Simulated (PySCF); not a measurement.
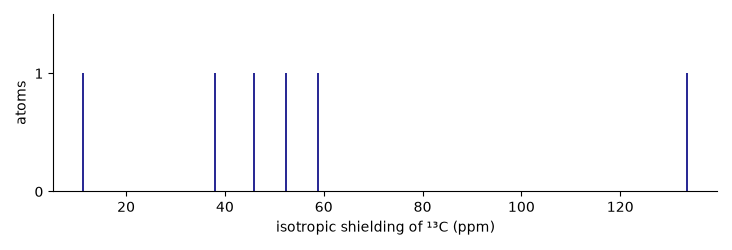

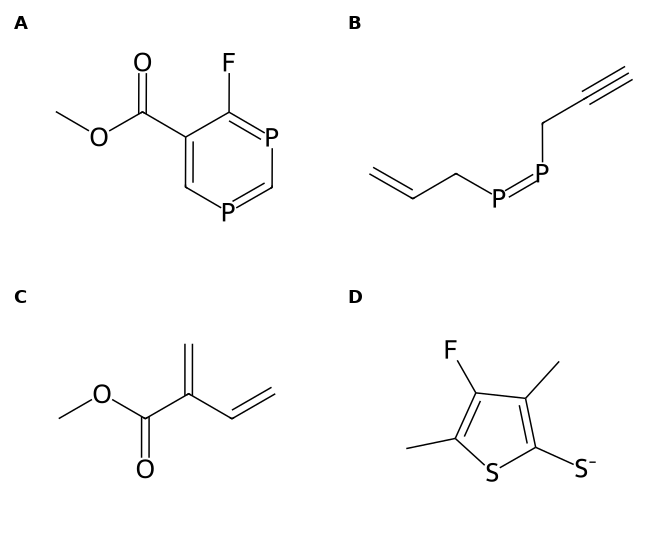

The sticks are computed shieldings of one of the molecules, for one fixed geometry (GFN2-xTB) with near-equal lines merged to their mean. Low shielding means a high chemical shift. Method: GIAO PBE0/pcSseg-1 NMR shielding, non-relativistic, gas phase (PySCF 2.14.0).

**Which molecule gives this pattern?**

C, `C=CC(=C)C(=O)OC`. Its 6 C atoms give lines at 11.4, 38.0, 45.8, 52.4, 58.9, 133.6 ppm.

The geometry is semi-empirical. Around P such bond lengths and angles can be off by a tenth of an ångström or more and by several degrees, and values that hang on the shape move with them.

Cost: 4 timed runs behind this (PBE0/pcSseg-1 NMR shielding; inputs of 15 to 16 atoms) took 27 to 55 s of wall time each, on one thread of Arm Neoverse V1 or Intel Xeon Platinum 8488C. The hosts were shared, so the times are rough.
